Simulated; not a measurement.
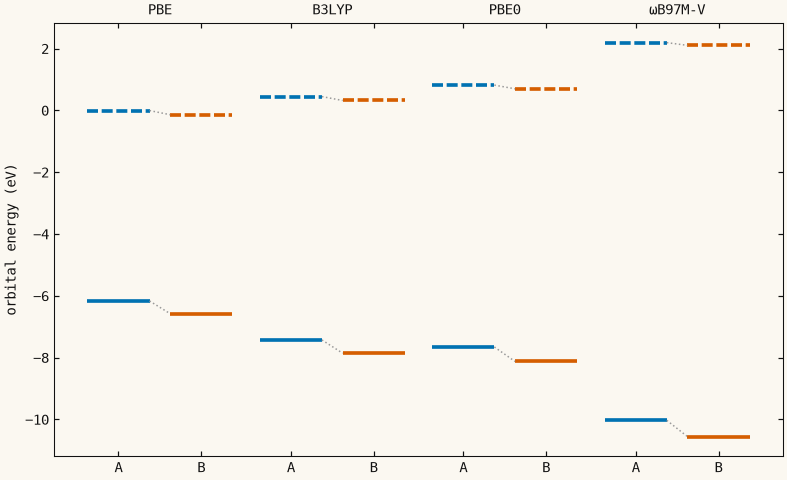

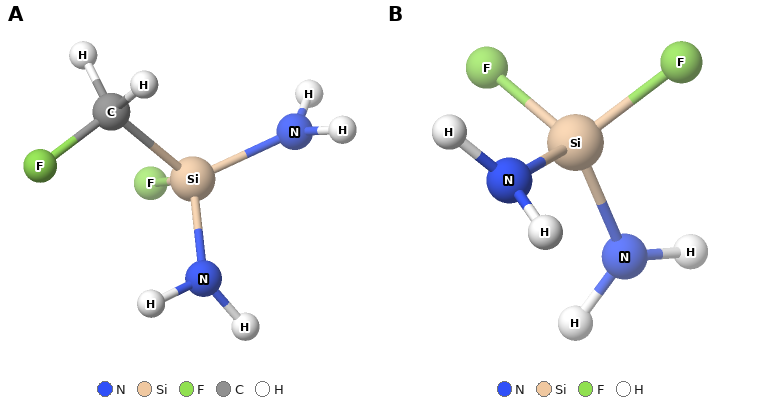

One change: A, CH₆F₂N₂Si (SMILES N[Si](N)(F)CF), becomes B, SiN₂H₄F₂ (SMILES N[Si](N)(F)F). CH₂F (bound through C) on Si is replaced by F. HOMO (solid) and LUMO (dashed) computed in def2-TZVPP at PBE0-D4/def2-TZVP geometries, both minima by their frequencies, gas phase. Empty levels above zero depend strongly on the basis.

> What does the change do to HOMO and LUMO?

PBE: the HOMO falls by 0.41 eV, the LUMO falls by 0.14 eV, and the separation goes from 6.16 to 6.44 eV. B3LYP: the HOMO falls by 0.43 eV, the LUMO falls by 0.13 eV, and the separation goes from 7.88 to 8.18 eV. PBE0: the HOMO falls by 0.47 eV, the LUMO falls by 0.12 eV, and the separation goes from 8.47 to 8.82 eV. ωB97M-V: the HOMO falls by 0.53 eV, the LUMO falls by 0.09 eV, and the separation goes from 12.22 to 12.66 eV.

> Do the functionals agree on the effect?

They agree on the direction for both levels; the HOMO shift lies between −0.53 and −0.41 eV and the LUMO shift between −0.14 and −0.09 eV, while the separations themselves differ by up to 6.2 eV between functionals.

Note: one conformer of each flexible molecule.
